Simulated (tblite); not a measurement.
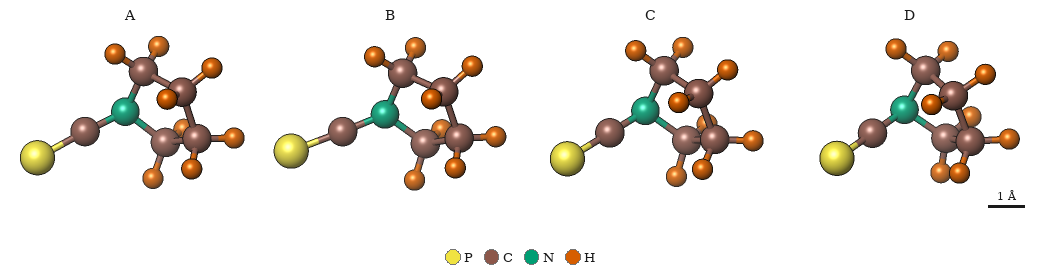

4 geometries from one relaxation of C5H8NP, in shuffled order. Style: ball-and-stick. Shown at a tilt.

Method: GFN2-xTB geometry optimisation, gas phase (tblite 0.8.0). 

Put them in the order of the run, from the start to the converged end.

D, C, A, B. They are steps 0, 18, 26, 56, at +0.592 eV, +0.105 eV, +0.026 eV relative to the last. The P atom moves most after the best rigid fit: 1.37 Å. Largest moves by element: P 1.37 Å, H 0.61 Å, C 0.45 Å, N 0.31 Å. Among the contacts that change: C–N 1.388 → 1.309 Å, C–H 1.122 → 1.090 Å, C–C 1.518 → 1.538 Å, C–N 1.436 → 1.449 Å. Among the angles between lasting bonds that change: C–N–C 109.7° → 122.9°, C–N–C 99.2° → 107.3°, N–C–H 117.0° → 110.7°. Over 56 geometry steps the energy falls by 0.592 eV.

Run time: the GFN2-xTB geometry optimisation behind this (15 atoms in its input) took 0.26 s (wall time) on one thread of Arm Neoverse V2, with a peak memory of 0.18 GiB. The host was shared with other jobs.
